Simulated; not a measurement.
**Molecular dynamics, with input and output: BHClF (part 1 of 3)**

The run: molecular dynamics of BHClF. Method and program: RKS r2SCANh/def2-SVP.

It belongs to a series of runs on one base structure; here: dynamics from the highest image of the converged band. Figures and captions count atoms from 1; the log counts them from 0 in places.

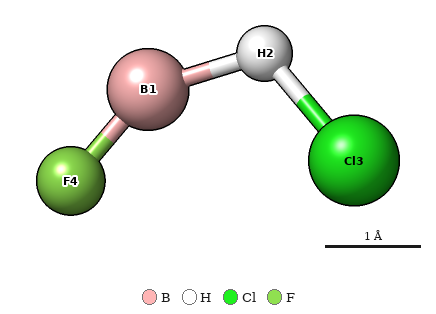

Figure 1. The structure as given in the input (ball-and-stick view, seen at a tilt; atoms are numbered from 1 in the order of the input). Bond lengths as drawn: B–F 1.26 Å, B–H 1.32 Å and Cl–H 1.61 Å.

## The input
```yaml
crystal:
  periodic: [false, false, false]
  atoms:
    - { symbol: B, position_ang: [-0.423346, -1.1e-05, 0.36281] }
    - { symbol: H, position_ang: [0.706568, -6.0e-06, 1.054181] }
    - { symbol: Cl, position_ang: [2.06714, 1.6e-05, 0.197676] }
    - { symbol: F, position_ang: [-0.926662, 1.0e-06, -0.792667] }
basis:
  gaussian: { orbitals: def2-SVP }
hamiltonian:
  xc: r2scanh
md:
  timestep: 0.5
  n_steps: 200
  ensemble: nve
  temperature: 100.0
  initial_velocities: maxwell_boltzmann
  seed: 7532
```

Machine: 1 thread of Arm Neoverse V1, 24 GiB of memory available, shared host.

Run as:
```bash
dft run input.yaml --threads 1 --pin off --max-ram 2048MiB --backend cpu --events-out ev --progress --plain --runs-dir out
```

## Output
```
Engine: dft, aarch64-unknown-linux-gnu
Functional definition: r2SCANh
  parameter a = 0.1
  parameter k0 = 0.174
  parameter k1 = 0.065
  parameter a1 = 4.9479
  exchange = (1 - a)*r2scan_x(k0 = k0, k1 = k1, a1 = a1) + a*exact_x
  correlation = r2scan_c
530 factors; integrals over basis functions are off by at most 3.1e-4 eV
mean field evaluation 1: about -15920.6244 eV, gradient 2.2e1 eV
mean field evaluation 2: about -15917.4435 eV, gradient 4.0e1 eV
mean field evaluation 4: about -15921.6694 eV, gradient 2.8e0 eV
mean field evaluation 8: about -15921.6900 eV, gradient 2.8e-2 eV
mean field -15921.68997779 eV, -585.1113145746 hartree, gradient 3.2e-5 eV, S^2 0.000000; 0 other end points of the search recorded, 0 dependent functions left out
the calculation of the forces begins
reference -15921.68998396 eV, -585.1113148014 hartree; 16, 16 occupied and 35, 35 virtual orbitals, 530 factors
md step     0: t =     0.00 fs  T =   100.0 K  F+E_penalty+E_count = -15921.68997779 eV  E_kin = 0.025852 eV  conserved = -15921.66412579 eV  (26 SCF iters)
these checks for a lower state are left out or cut short: starts, cluster_reference, orbital_swaps, neighbouring_geometries, increment
530 factors; integrals over basis functions are off by at most 3.1e-4 eV
mean field evaluation 16: about -15921.6890 eV, gradient 2.4e-1 eV
mean field -15921.68989586 eV, -585.1113115639 hartree, gradient 1.4e-5 eV, S^2 0.000000; 0 other end points of the search recorded, 0 dependent functions left out
the calculation of the forces begins
reference -15921.68990203 eV, -585.1113117907 hartree; 16, 16 occupied and 35, 35 virtual orbitals, 530 factors
md step     1: t =     0.50 fs  T =    99.7 K  F+E_penalty+E_count = -15921.68989586 eV  E_kin = 0.025771 eV  conserved = -15921.66412518 eV  (23 SCF iters)
[... from here on the SCF iterations and repeated set-up lines of each step are left out, up to the last step ...]
md step     2: t =     1.00 fs  T =    99.0 K  F+E_penalty+E_count = -15921.68971897 eV  E_kin = 0.025595 eV  conserved = -15921.66412432 eV  (23 SCF iters)
md step     3: t =     1.50 fs  T =    98.0 K  F+E_penalty+E_count = -15921.68946032 eV  E_kin = 0.025337 eV  conserved = -15921.66412327 eV  (23 SCF iters)
md step     4: t =     2.00 fs  T =    96.8 K  F+E_penalty+E_count = -15921.68913624 eV  E_kin = 0.025014 eV  conserved = -15921.66412212 eV  (22 SCF iters)
md step     5: t =     2.50 fs  T =    95.3 K  F+E_penalty+E_count = -15921.68876460 eV  E_kin = 0.024644 eV  conserved = -15921.66412097 eV  (23 SCF iters)
md step     6: t =     3.00 fs  T =    93.8 K  F+E_penalty+E_count = -15921.68836334 eV  E_kin = 0.024243 eV  conserved = -15921.66411991 eV  (23 SCF iters)
md step     7: t =     3.50 fs  T =    92.2 K  F+E_penalty+E_count = -15921.68794901 eV  E_kin = 0.023830 eV  conserved = -15921.66411901 eV  (23 SCF iters)
md step     8: t =     4.00 fs  T =    90.6 K  F+E_penalty+E_count = -15921.68753583 eV  E_kin = 0.023418 eV  conserved = -15921.66411830 eV  (23 SCF iters)
md step     9: t =     4.50 fs  T =    89.0 K  F+E_penalty+E_count = -15921.68713501 eV  E_kin = 0.023017 eV  conserved = -15921.66411780 eV  (23 SCF iters)
md step    10: t =     5.00 fs  T =    87.6 K  F+E_penalty+E_count = -15921.68675471 eV  E_kin = 0.022637 eV  conserved = -15921.66411746 eV  (23 SCF iters)
md step    11: t =     5.50 fs  T =    86.2 K  F+E_penalty+E_count = -15921.68640040 eV  E_kin = 0.022283 eV  conserved = -15921.66411725 eV  (23 SCF iters)
md step    12: t =     6.00 fs  T =    84.9 K  F+E_penalty+E_count = -15921.68607569 eV  E_kin = 0.021959 eV  conserved = -15921.66411708 eV  (22 SCF iters)
md step    13: t =     6.50 fs  T =    83.8 K  F+E_penalty+E_count = -15921.68578343 eV  E_kin = 0.021667 eV  conserved = -15921.66411689 eV  (23 SCF iters)
md step    14: t =     7.00 fs  T =    82.8 K  F+E_penalty+E_count = -15921.68552690 eV  E_kin = 0.021410 eV  conserved = -15921.66411660 eV  (23 SCF iters)
md step    15: t =     7.50 fs  T =    82.0 K  F+E_penalty+E_count = -15921.68531104 eV  E_kin = 0.021195 eV  conserved = -15921.66411614 eV  (23 SCF iters)
md step    16: t =     8.00 fs  T =    81.3 K  F+E_penalty+E_count = -15921.68514349 eV  E_kin = 0.021028 eV  conserved = -15921.66411546 eV  (23 SCF iters)
md step    17: t =     8.50 fs  T =    80.9 K  F+E_penalty+E_count = -15921.68503538 eV  E_kin = 0.020921 eV  conserved = -15921.66411452 eV  (23 SCF iters)
md step    18: t =     9.00 fs  T =    80.8 K  F+E_penalty+E_count = -15921.68500178 eV  E_kin = 0.020888 eV  conserved = -15921.66411333 eV  (23 SCF iters)
md step    19: t =     9.50 fs  T =    81.0 K  F+E_penalty+E_count = -15921.68506188 eV  E_kin = 0.020950 eV  conserved = -15921.66411187 eV  (23 SCF iters)
md step    20: t =    10.00 fs  T =    81.7 K  F+E_penalty+E_count = -15921.68523888 eV  E_kin = 0.021129 eV  conserved = -15921.66411018 eV  (23 SCF iters)
md step    21: t =    10.50 fs  T =    83.0 K  F+E_penalty+E_count = -15921.68555974 eV  E_kin = 0.021451 eV  conserved = -15921.66410827 eV  (23 SCF iters)
md step    22: t =    11.00 fs  T =    84.9 K  F+E_penalty+E_count = -15921.68605478 eV  E_kin = 0.021949 eV  conserved = -15921.66410615 eV  (25 SCF iters)
md step    23: t =    11.50 fs  T =    87.6 K  F+E_penalty+E_count = -15921.68675736 eV  E_kin = 0.022654 eV  conserved = -15921.66410379 eV  (23 SCF iters)
md step    24: t =    12.00 fs  T =    91.3 K  F+E_penalty+E_count = -15921.68770400 eV  E_kin = 0.023603 eV  conserved = -15921.66410128 eV  (23 SCF iters)
md step    25: t =    12.50 fs  T =    96.1 K  F+E_penalty+E_count = -15921.68893424 eV  E_kin = 0.024836 eV  conserved = -15921.66409852 eV  (23 SCF iters)
md step    26: t =    13.00 fs  T =   102.1 K  F+E_penalty+E_count = -15921.69049136 eV  E_kin = 0.026396 eV  conserved = -15921.66409526 eV  (23 SCF iters)
md step    27: t =    13.50 fs  T =   109.6 K  F+E_penalty+E_count = -15921.69242423 eV  E_kin = 0.028332 eV  conserved = -15921.66409174 eV  (23 SCF iters)
md step    28: t =    14.00 fs  T =   118.8 K  F+E_penalty+E_count = -15921.69478813 eV  E_kin = 0.030701 eV  conserved = -15921.66408762 eV  (22 SCF iters)
md step    29: t =    14.50 fs  T =   129.8 K  F+E_penalty+E_count = -15921.69764811 eV  E_kin = 0.033565 eV  conserved = -15921.66408268 eV  (23 SCF iters)
md step    30: t =    15.00 fs  T =   143.1 K  F+E_penalty+E_count = -15921.70108229 eV  E_kin = 0.037006 eV  conserved = -15921.66407664 eV  (23 SCF iters)
md step    31: t =    15.50 fs  T =   159.0 K  F+E_penalty+E_count = -15921.70518623 eV  E_kin = 0.041117 eV  conserved = -15921.66406917 eV  (23 SCF iters)
md step    32: t =    16.00 fs  T =   178.0 K  F+E_penalty+E_count = -15921.71007832 eV  E_kin = 0.046018 eV  conserved = -15921.66405986 eV  (24 SCF iters)
md step    33: t =    16.50 fs  T =   200.6 K  F+E_penalty+E_count = -15921.71590613 eV  E_kin = 0.051858 eV  conserved = -15921.66404825 eV  (24 SCF iters)
md step    34: t =    17.00 fs  T =   227.5 K  F+E_penalty+E_count = -15921.72285373 eV  E_kin = 0.058820 eV  conserved = -15921.66403378 eV  (29 SCF iters)
md step    35: t =    17.50 fs  T =   259.7 K  F+E_penalty+E_count = -15921.73115013 eV  E_kin = 0.067134 eV  conserved = -15921.66401586 eV  (28 SCF iters)
md step    36: t =    18.00 fs  T =   298.2 K  F+E_penalty+E_count = -15921.74107859 eV  E_kin = 0.077085 eV  conserved = -15921.66399383 eV  (28 SCF iters)
md step    37: t =    18.50 fs  T =   344.3 K  F+E_penalty+E_count = -15921.75298685 eV  E_kin = 0.089020 eV  conserved = -15921.66396698 eV  (28 SCF iters)
md step    38: t =    19.00 fs  T =   399.8 K  F+E_penalty+E_count = -15921.76729837 eV  E_kin = 0.103364 eV  conserved = -15921.66393455 eV  (28 SCF iters)
md step    39: t =    19.50 fs  T =   466.6 K  F+E_penalty+E_count = -15921.78452450 eV  E_kin = 0.120629 eV  conserved = -15921.66389574 eV  (28 SCF iters)
md step    40: t =    20.00 fs  T =   547.1 K  F+E_penalty+E_count = -15921.80527781 eV  E_kin = 0.141428 eV  conserved = -15921.66384990 eV  (28 SCF iters)
md step    41: t =    20.50 fs  T =   644.0 K  F+E_penalty+E_count = -15921.83028558 eV  E_kin = 0.166490 eV  conserved = -15921.66379605 eV  (28 SCF iters)
md step    42: t =    21.00 fs  T =   760.8 K  F+E_penalty+E_count = -15921.86040470 eV  E_kin = 0.196671 eV  conserved = -15921.66373370 eV  (26 SCF iters)
md step    43: t =    21.50 fs  T =   901.2 K  F+E_penalty+E_count = -15921.89663532 eV  E_kin = 0.232973 eV  conserved = -15921.66366252 eV  (28 SCF iters)
md step    44: t =    22.00 fs  T =  1069.7 K  F+E_penalty+E_count = -15921.94013299 eV  E_kin = 0.276550 eV  conserved = -15921.66358277 eV  (28 SCF iters)
md step    45: t =    22.50 fs  T =  1271.5 K  F+E_penalty+E_count = -15921.99221387 eV  E_kin = 0.328718 eV  conserved = -15921.66349596 eV  (28 SCF iters)
md step    46: t =    23.00 fs  T =  1512.2 K  F+E_penalty+E_count = -15922.05434513 eV  E_kin = 0.390939 eV  conserved = -15921.66340574 eV  (27 SCF iters)
md step    47: t =    23.50 fs  T =  1797.9 K  F+E_penalty+E_count = -15922.12810692 eV  E_kin = 0.464788 eV  conserved = -15921.66331916 eV  (27 SCF iters)
md step    48: t =    24.00 fs  T =  2134.7 K  F+E_penalty+E_count = -15922.21511014 eV  E_kin = 0.551863 eV  conserved = -15921.66324758 eV  (27 SCF iters)
md step    49: t =    24.50 fs  T =  2528.4 K  F+E_penalty+E_count = -15922.31685244 eV  E_kin = 0.653644 eV  conserved = -15921.66320867 eV  (27 SCF iters)
md step    50: t =    25.00 fs  T =  2983.4 K  F+E_penalty+E_count = -15922.43449305 eV  E_kin = 0.771269 eV  conserved = -15921.66322414 eV  (27 SCF iters)
md step    51: t =    25.50 fs  T =  3501.6 K  F+E_penalty+E_count = -15922.56855836 eV  E_kin = 0.905239 eV  conserved = -15921.66331921 eV  (27 SCF iters)
md step    52: t =    26.00 fs  T =  4081.3 K  F+E_penalty+E_count = -15922.71860315 eV  E_kin = 1.055086 eV  conserved = -15921.66351704 eV  (27 SCF iters)
md step    53: t =    26.50 fs  T =  4715.5 K  F+E_penalty+E_count = -15922.88289311 eV  E_kin = 1.219060 eV  conserved = -15921.66383271 eV  (26 SCF iters)
md step    54: t =    27.00 fs  T =  5391.9 K  F+E_penalty+E_count = -15923.05818618 eV  E_kin = 1.393916 eV  conserved = -15921.66426975 eV  (27 SCF iters)
md step    55: t =    27.50 fs  T =  6091.9 K  F+E_penalty+E_count = -15923.23967794 eV  E_kin = 1.574865 eV  conserved = -15921.66481279 eV  (26 SCF iters)
md step    56: t =    28.00 fs  T =  6791.7 K  F+E_penalty+E_count = -15923.42121206 eV  E_kin = 1.755790 eV  conserved = -15921.66542159 eV  (27 SCF iters)
md step    57: t =    28.50 fs  T =  7464.6 K  F+E_penalty+E_count = -15923.59579104 eV  E_kin = 1.929749 eV  conserved = -15921.66604187 eV  (27 SCF iters)
md step    58: t =    29.00 fs  T =  8083.3 K  F+E_penalty+E_count = -15923.75630428 eV  E_kin = 2.089692 eV  conserved = -15921.66661273 eV  (26 SCF iters)
md step    59: t =    29.50 fs  T =  8623.1 K  F+E_penalty+E_count = -15923.89632393 eV  E_kin = 2.229249 eV  conserved = -15921.66707476 eV  (27 SCF iters)
md step    60: t =    30.00 fs  T =  9064.8 K  F+E_penalty+E_count = -15924.01082432 eV  E_kin = 2.343426 eV  conserved = -15921.66739801 eV  (27 SCF iters)
md step    61: t =    30.50 fs  T =  9396.0 K  F+E_penalty+E_count = -15924.09661297 eV  E_kin = 2.429047 eV  conserved = -15921.66756551 eV  (26 SCF iters)
md step    62: t =    31.00 fs  T =  9612.0 K  F+E_penalty+E_count = -15924.15248197 eV  E_kin = 2.484894 eV  conserved = -15921.66758816 eV  (23 SCF iters)
md step    63: t =    31.50 fs  T =  9715.2 K  F+E_penalty+E_count = -15924.17906507 eV  E_kin = 2.511574 eV  conserved = -15921.66749081 eV  (26 SCF iters)
md step    64: t =    32.00 fs  T =  9713.7 K  F+E_penalty+E_count = -15924.17849061 eV  E_kin = 2.511181 eV  conserved = -15921.66730949 eV  (25 SCF iters)
md step    65: t =    32.50 fs  T =  9619.6 K  F+E_penalty+E_count = -15924.15392015 eV  E_kin = 2.486847 eV  conserved = -15921.66707314 eV  (26 SCF iters)
md step    66: t =    33.00 fs  T =  9447.3 K  F+E_penalty+E_count = -15924.10912968 eV  E_kin = 2.442313 eV  conserved = -15921.66681666 eV  (27 SCF iters)
md step    67: t =    33.50 fs  T =  9212.2 K  F+E_penalty+E_count = -15924.04809212 eV  E_kin = 2.381526 eV  conserved = -15921.66656658 eV  (27 SCF iters)
md step    68: t =    34.00 fs  T =  8929.0 K  F+E_penalty+E_count = -15923.97465148 eV  E_kin = 2.308315 eV  conserved = -15921.66633606 eV  (25 SCF iters)
md step    69: t =    34.50 fs  T =  8611.4 K  F+E_penalty+E_count = -15923.89234247 eV  E_kin = 2.226207 eV  conserved = -15921.66613559 eV  (28 SCF iters)
md step    70: t =    35.00 fs  T =  8271.4 K  F+E_penalty+E_count = -15923.80429027 eV  E_kin = 2.138322 eV  conserved = -15921.66596794 eV  (28 SCF iters)
md step    71: t =    35.50 fs  T =  7919.6 K  F+E_penalty+E_count = -15923.71320357 eV  E_kin = 2.047375 eV  conserved = -15921.66582859 eV  (28 SCF iters)
md step    72: t =    36.00 fs  T =  7565.1 K  F+E_penalty+E_count = -15923.62143589 eV  E_kin = 1.955724 eV  conserved = -15921.66571220 eV  (28 SCF iters)
md step    73: t =    36.50 fs  T =  7215.9 K  F+E_penalty+E_count = -15923.53106929 eV  E_kin = 1.865454 eV  conserved = -15921.66561540 eV  (28 SCF iters)
md step    74: t =    37.00 fs  T =  6879.3 K  F+E_penalty+E_count = -15923.44397327 eV  E_kin = 1.778434 eV  conserved = -15921.66553966 eV  (27 SCF iters)
md step    75: t =    37.50 fs  T =  6561.5 K  F+E_penalty+E_count = -15923.36178395 eV  E_kin = 1.696292 eV  conserved = -15921.66549219 eV  (28 SCF iters)
md step    76: t =    38.00 fs  T =  6267.6 K  F+E_penalty+E_count = -15923.28579149 eV  E_kin = 1.620293 eV  conserved = -15921.66549804 eV  (28 SCF iters)
md step    77: t =    38.50 fs  T =  5999.9 K  F+E_penalty+E_count = -15923.21667344 eV  E_kin = 1.551095 eV  conserved = -15921.66557811 eV  (27 SCF iters)
md step    78: t =    39.00 fs  T =  5757.6 K  F+E_penalty+E_count = -15923.15421316 eV  E_kin = 1.488458 eV  conserved = -15921.66575542 eV  (27 SCF iters)
md step    79: t =    39.50 fs  T =  5536.1 K  F+E_penalty+E_count = -15923.09719113 eV  E_kin = 1.431184 eV  conserved = -15921.66600709 eV  (25 SCF iters)
md step    80: t =    40.00 fs  T =  5329.2 K  F+E_penalty+E_count = -15923.04393120 eV  E_kin = 1.377702 eV  conserved = -15921.66622880 eV  (27 SCF iters)
md step    81: t =    40.50 fs  T =  5137.0 K  F+E_penalty+E_count = -15922.99417908 eV  E_kin = 1.328010 eV  conserved = -15921.66616877 eV  (27 SCF iters)
md step    82: t =    41.00 fs  T =  4980.7 K  F+E_penalty+E_count = -15922.95303077 eV  E_kin = 1.287609 eV  conserved = -15921.66542195 eV  (27 SCF iters)
md step    83: t =    41.50 fs  T =  4924.1 K  F+E_penalty+E_count = -15922.93660904 eV  E_kin = 1.272967 eV  conserved = -15921.66364217 eV  (27 SCF iters)
md step    84: t =    42.00 fs  T =  5086.3 K  F+E_penalty+E_count = -15922.97599722 eV  E_kin = 1.314900 eV  conserved = -15921.66109674 eV  (24 SCF iters)
md step    85: t =    42.50 fs  T =  5615.1 K  F+E_penalty+E_count = -15923.11098224 eV  E_kin = 1.451615 eV  conserved = -15921.65936703 eV  (24 SCF iters)
md step    86: t =    43.00 fs  T =  6596.5 K  F+E_penalty+E_count = -15923.36603584 eV  E_kin = 1.705337 eV  conserved = -15921.66069910 eV  (24 SCF iters)
md step    87: t =    43.50 fs  T =  7947.2 K  F+E_penalty+E_count = -15923.72006554 eV  E_kin = 2.054502 eV  conserved = -15921.66556352 eV  (24 SCF iters)
md step    88: t =    44.00 fs  T =  9402.5 K  F+E_penalty+E_count = -15924.10222762 eV  E_kin = 2.430743 eV  conserved = -15921.67148429 eV  (24 SCF iters)
md step    89: t =    44.50 fs  T = 10642.4 K  F+E_penalty+E_count = -15924.42664149 eV  E_kin = 2.751269 eV  conserved = -15921.67537253 eV  (23 SCF iters)
md step    90: t =    45.00 fs  T = 11444.6 K  F+E_penalty+E_count = -15924.63481403 eV  E_kin = 2.958654 eV  conserved = -15921.67616039 eV  (23 SCF iters)
md step    91: t =    45.50 fs  T = 11746.6 K  F+E_penalty+E_count = -15924.71143531 eV  E_kin = 3.036728 eV  conserved = -15921.67470777 eV  (23 SCF iters)
md step    92: t =    46.00 fs  T = 11608.7 K  F+E_penalty+E_count = -15924.67345715 eV  E_kin = 3.001083 eV  conserved = -15921.67237443 eV  (23 SCF iters)
md step    93: t =    46.50 fs  T = 11145.0 K  F+E_penalty+E_count = -15924.55130520 eV  E_kin = 2.881206 eV  conserved = -15921.67009942 eV  (23 SCF iters)
md step    94: t =    47.00 fs  T = 10471.1 K  F+E_penalty+E_count = -15924.37529970 eV  E_kin = 2.706998 eV  conserved = -15921.66830143 eV  (24 SCF iters)
md step    95: t =    47.50 fs  T =  9680.3 K  F+E_penalty+E_count = -15924.16957159 eV  E_kin = 2.502554 eV  conserved = -15921.66701721 eV  (24 SCF iters)
md step    96: t =    48.00 fs  T =  8839.6 K  F+E_penalty+E_count = -15923.95132656 eV  E_kin = 2.285206 eV  conserved = -15921.66612017 eV  (24 SCF iters)
md step    97: t =    48.50 fs  T =  7996.1 K  F+E_penalty+E_count = -15923.73259132 eV  E_kin = 2.067148 eV  conserved = -15921.66544307 eV  (24 SCF iters)
md step    98: t =    49.00 fs  T =  7185.6 K  F+E_penalty+E_count = -15923.52247992 eV  E_kin = 1.857610 eV  conserved = -15921.66487014 eV  (24 SCF iters)
md step    99: t =    49.50 fs  T =  6438.8 K  F+E_penalty+E_count = -15923.32887965 eV  E_kin = 1.664551 eV  conserved = -15921.66432874 eV  (27 SCF iters)
md step   100: t =    50.00 fs  T =  5785.1 K  F+E_penalty+E_count = -15923.15938022 eV  E_kin = 1.495566 eV  conserved = -15921.66381414 eV  (24 SCF iters)
md step   101: t =    50.50 fs  T =  5252.9 K  F+E_penalty+E_count = -15923.02132919 eV  E_kin = 1.357970 eV  conserved = -15921.66335939 eV  (28 SCF iters)
md step   102: t =    51.00 fs  T =  4867.1 K  F+E_penalty+E_count = -15922.92127559 eV  E_kin = 1.258252 eV  conserved = -15921.66302319 eV  (27 SCF iters)
md step   103: t =    51.50 fs  T =  4646.6 K  F+E_penalty+E_count = -15922.86410420 eV  E_kin = 1.201251 eV  conserved = -15921.66285347 eV  (27 SCF iters)
md step   104: t =    52.00 fs  T =  4600.9 K  F+E_penalty+E_count = -15922.85230241 eV  E_kin = 1.189431 eV  conserved = -15921.66287139 eV  (28 SCF iters)
md step   105: t =    52.50 fs  T =  4729.2 K  F+E_penalty+E_count = -15922.88564159 eV  E_kin = 1.222583 eV  conserved = -15921.66305841 eV  (27 SCF iters)
md step   106: t =    53.00 fs  T =  5021.0 K  F+E_penalty+E_count = -15922.96140180 eV  E_kin = 1.298024 eV  conserved = -15921.66337788 eV  (27 SCF iters)
md step   107: t =    53.50 fs  T =  5458.3 K  F+E_penalty+E_count = -15923.07488345 eV  E_kin = 1.411074 eV  conserved = -15921.66380954 eV  (28 SCF iters)
```

The r2SCANh/def2-SVP dynamics run behind this (4 atoms in its input) took 6.4 min (wall time) on one thread of Arm Neoverse V1. The machine was shared, so the time is rough. The program was a development build.
